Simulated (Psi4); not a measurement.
**A workflow on CrO3 (chromic anhydride)**

Wanted: a structure relaxation (HF/def2-SVP), then the harmonic vibrations, then a single-point energy (CCSD(T)/cc-pVDZ) of CrO3 (chromic anhydride). 

The results are computed with Psi4 1.11.

## Step 1: Starting point

The species is CrO3 (4 atoms), meant as a singlet with charge 0. As SMILES, `[O]=[Cr](=[O])=[O]`. Geometry: a GFN2-xTB relaxation, a rough one for these elements and not checked as a minimum. The run starts from this shape.

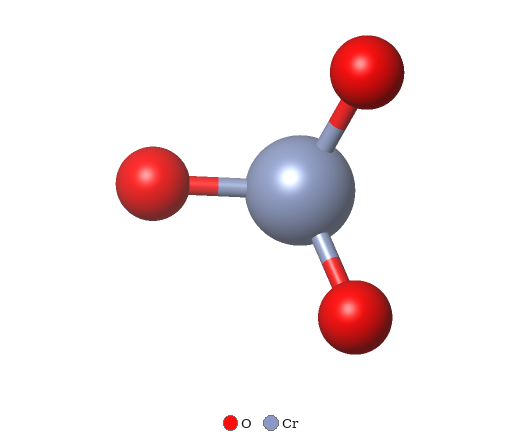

The structure, seen from a chosen angle (oxygen red, chromium light blue).

## Step 2: A structure relaxation at HF/def2-SVP (density fitting) (run 1)

job.dat

```
memory 1.6 GB

molecule system {
  0 1
  O     -1.142520    -0.593330     0.760790
  Cr     0.046860     0.254560     0.218400
  O      1.374790    -0.560010     0.182860
  O     -0.279120     0.898790    -1.162050
  units angstrom
}

set {
  basis        def2-SVP
  reference    rhf
  geom_maxiter 60
}

E, wfn = optimize("scf", return_wfn=True)
```

Run with:

```sh
$ psi4 -i job.dat -o job.out -n 1
```

job.out:

```text
[...]
  Running in c1 symmetry.
[...]
  Nuclear repulsion =  234.966186278623411
[...]
  Multiplicity = 1
[...]
  Nalpha       = 24
  Nbeta        = 24
[...]
    Number of basis functions: 73
[...]
   @DF-RHF iter   1: -1266.69755316194437   -1.21689e+00   1.52048e-02 DIIS/ADIIS
[...]
   @DF-RHF iter  14: -1267.20939305724073    6.82121e-13   2.92741e-09 DIIS
[...]
  @DF-RHF Final Energy: -1267.20939305724073
   => Energetics <=
    Nuclear Repulsion Energy =            240.0923165894605518
    One-Electron Energy =               -2217.2715331808481096
    Two-Electron Energy =                 709.9698235341468262
    Total Energy =                      -1267.2093930572407317
[...]
 Multipole Moments:
 ------------------------------------------------------------------------------------
     Multipole            Electronic (a.u.)      Nuclear  (a.u.)        Total (a.u.)
 ------------------------------------------------------------------------------------
 L = 1.  Multiply by 2.5417464519 to convert [e a0] to [Debye]
 Dipole X            :          0.1803248           -0.0586436            0.1216812
 Dipole Y            :          0.9806518           -0.3189188            0.6617331
 Dipole Z            :          0.8419310           -0.2738052            0.5681258
 Magnitude           :                                                    0.8806043
[...]
  -Total Gradient:
     Atom            X                  Y                   Z
    ------   -----------------  -----------------  -----------------
       1       -0.000002204040    -0.000005181679    -0.000002894133
       2        0.000002410825     0.000013687490     0.000011773579
       3        0.000000951715    -0.000005178223    -0.000003594217
       4       -0.000001158501    -0.000003327585    -0.000005285226
[...]
    Final optimized geometry and variables:
    Molecular point group: c1
    Full point group: C1
    Geometry (in Angstrom), charge = 0, multiplicity = 1:
    O           -1.149254090110    -0.603374766919     0.758487516655
    CR           0.015684968361     0.085298803732     0.073232618587
    O            1.379884459524    -0.569685842503     0.177556658048
    O           -0.281564382894     0.896068630908    -1.173853464245
    Psi4 run time: 0:00:06.91
[...]
```

The script printed:

```text
Optimizer: Optimization complete!
```

Run time: 7.5 s. Hardware: 1 thread of AMD EPYC 9R45 (Zen 5), shared host; peak memory 0.27 GiB.

Step by step:

```csv
step,energy from the first frame kept (eV),largest force (eV/Å)
0,0.0000,3.5179
1,-0.2479,0.4966
2,-0.2755,0.2611
3,-0.2848,0.1361
4,-0.2864,0.0561
5,-0.2868,0.0306
6,-0.2869,0.0114
7,-0.2870,0.0044
8,-0.2870,0.0009
```

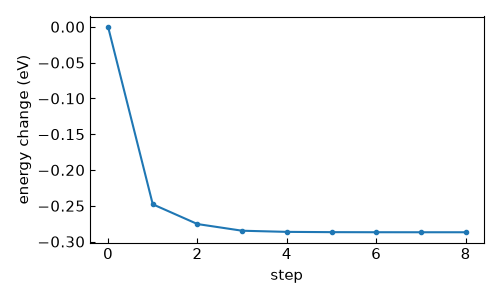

Energy along the run.

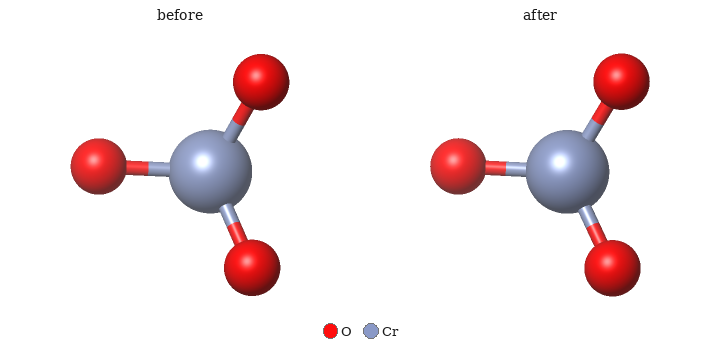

Before and after, at one scale.

After the run. Bond lengths: O1–Cr2 1.517 Å, Cr2–O3 1.517 Å, Cr2–O4 1.517 Å. Angles: O1–Cr2–O3 117.6°, O1–Cr2–O4 117.6°, O3–Cr2–O4 117.6°.

## Step 3: The harmonic vibrations at HF/def2-SVP (density fitting) (run 2)

input.inp

```
memory 1.6 GB

molecule m {
  0 1
  O     -1.132396    -0.511802     0.837051
  Cr     0.032543     0.176872     0.151797
  O      1.396743    -0.478113     0.256121
  O     -0.264706     0.987642    -1.095290
}

set basis def2-SVP
set t 298.15
set rotational_symmetry_number 3

energy_value, wavefunction = freq('hf', return_wfn=True)
print_variables()
```

Run with:

```sh
$ psi4 input.inp input.out -n 1
```

input.out:

```text
Psi4 1.11 release

gradient() will perform analytic gradient computation.

   => Loading Basis Set <=

    Name: DEF2-SVP
    Role: ORBITAL
    Keyword: BASIS

         ---------------------------------------------------------
                                   SCF
                              RHF Reference
                        1 Threads,   1525 MiB Core
         ---------------------------------------------------------

  ==> Geometry <==

    Molecular point group: c1
    Full point group: C1

    Geometry (in Angstrom), charge = 0, multiplicity = 1:

[... 93 lines left out ...]
   @DF-RHF iter SAD: -1265.70315596182445   -1.26570e+03   0.00000e+00
[... 9 lines left out ...]
   @DF-RHF iter  10: -1267.20939253628831   -1.39543e-05   9.93939e-06 DIIS
[... 9 lines left out ...]
  Energy and wave function converged.
[... 234 lines left out ...]
                           Total Energy        Delta E     RMS |[F,P]|
[... 10 lines left out ...]
   @DF-RHF iter   9: -1267.20937858160141   -1.58577e-04   2.01273e-05 DIIS
[... 9 lines left out ...]
   @DF-RHF iter  19: -1267.20939306201740   -3.41061e-12   4.89762e-09 DIIS
[... 54 lines left out ...]
 Dipole Z            :          0.8419347           -0.2738063            0.5681283
[... 57 lines left out ...]

RuntimeError: Engine::lmax_exceeded -- angular momentum limit exceeded

Printing out the relevant lines from the Psithon --> Python processed input file:
    ""","m")
    core.IO.set_default_namespace("m")
    core.set_global_option("BASIS", "def2-SVP")
    core.set_global_option("T", 298.15)
    core.set_global_option("ROTATIONAL_SYMMETRY_NUMBER", 3)
--> energy_value, wavefunction = freq('hf', return_wfn=True)
    print_variables()

!-----------------------------------------------------------!
!                                                           !
!  Engine::lmax_exceeded -- angular momentum limit exceeded !
!                                                           !
!-----------------------------------------------------------!

    Psi4 run time: 0:00:01.54
```

It took 2.1 s on 1 thread of AMD EPYC 9R45 (Zen 5), shared host; peak memory 0.3 GiB.

The run ended with an error.

## Step 4: The energy at CCSD(T)/cc-pVDZ (run 3)

job.inp

```
memory 1600 MB

molecule {
  O
  Cr 1 1.516881
  O 2 1.516882 1 117.61795
  O 2 1.516882 1 117.61796 3 149.7902
  symmetry c1
}

set {
  scf_type    pk
  freeze_core true
}

result, w = energy("ccsd(t)/cc-pVDZ", return_wfn=True)
```

Run with:

```sh
$ psi4 -n 1 job.inp job.out
```

job.out:

```text
[...]
  Running in c1 symmetry.
[...]
  Nuclear repulsion =  240.092246082837733
[...]
  Multiplicity = 1
[...]
  Nalpha       = 24
  Nbeta        = 24
[...]
    Number of basis functions: 85
[...]
   @RHF iter   1: -1267.25546170117582   -1.52970e+00   1.14068e-02 DIIS/ADIIS
[...]
   @RHF iter  19: -1267.59720034217116   -6.36646e-12   5.87408e-09 DIIS
[...]
    Orbital Energies [Eh]
    ---------------------
    Doubly Occupied:
       1A   -220.947929     2A    -26.819718     3A    -22.745696
       4A    -22.745696     5A    -22.740528     6A    -20.652597
       7A    -20.652586     8A    -20.652586     9A     -3.775662
      10A     -2.539157    11A     -2.539157    12A     -2.504189
      13A     -1.336983    14A     -1.299834    15A     -1.299834
      16A     -0.702664    17A     -0.702664    18A     -0.628192
      19A     -0.628191    20A     -0.624919    21A     -0.538882
      22A     -0.538882    23A     -0.525183    24A     -0.504355
[...]
  @RHF Final Energy: -1267.59720034217116
   => Energetics <=
    Nuclear Repulsion Energy =            240.0922460828377325
    One-Electron Energy =               -2218.0867317245142658
    Two-Electron Energy =                 710.3972852995052563
    Total Energy =                      -1267.5972003421711634
[...]
 Multipole Moments:
 ------------------------------------------------------------------------------------
     Multipole            Electronic (a.u.)      Nuclear  (a.u.)        Total (a.u.)
 ------------------------------------------------------------------------------------
 L = 1.  Multiply by 2.5417464519 to convert [e a0] to [Debye]
 Dipole X            :         -1.2507946            0.4047350           -0.8460596
 Dipole Y            :          0.3376051           -0.1092431            0.2283621
 Dipole Z            :          0.2043851           -0.0661358            0.1382493
 Magnitude           :                                                    0.8871747
[...]
      * MP2 total energy                      = -1268.729992157828747
[...]
      * CCSD total energy                     = -1268.522619410554853
[...]
      * CCSD(T) total energy                  = -1268.611464656163434
[...]
```

Wall time 54 s (1 thread of AMD EPYC 9R45 (Zen 5), shared host); peak memory 1.3 GiB.

## Step 5: What came out

| quantity | value |
| --- | --- |
| run 1, HF/def2-SVP: total energy at the end | -1267.20939 Eh |
| run 1, HF/def2-SVP: dipole moment | 2.24 D |
| run 1, HF/def2-SVP: HOMO energy | -13.69 eV |
| run 1, HF/def2-SVP: LUMO energy | -1.31 eV |
| run 1, HF/def2-SVP: HOMO–LUMO gap | 12.38 eV |
| run 3, CCSD(T)/cc-pVDZ: total energy | -1268.61146 Eh |
| run 3, CCSD(T)/cc-pVDZ: HOMO energy (Hartree–Fock orbitals) | -13.72 eV |
| run 3, CCSD(T)/cc-pVDZ: LUMO energy (Hartree–Fock orbitals) | -1.45 eV |
| run 3, CCSD(T)/cc-pVDZ: HOMO–LUMO gap (Hartree–Fock orbitals) | 12.28 eV |
| run 3, CCSD(T)/cc-pVDZ: correlation energy (12 core orbitals frozen) | -1014.3 mEh |
| run 3, CCSD(T)/cc-pVDZ: (T) correction | -88.85 mEh |
| run 3, CCSD(T)/cc-pVDZ: T1 diagnostic | 0.045 |
| run 2, HF/def2-SVP | no result (crashed) |

**Reading.** The optimisation (run 1, HF/def2-SVP) took 9 steps and changed the energy by -0.287 eV. The triples (run 3, CCSD(T)/cc-pVDZ) make up 8.8 % of the correlation energy. 1 of the 3 runs did not end normally.
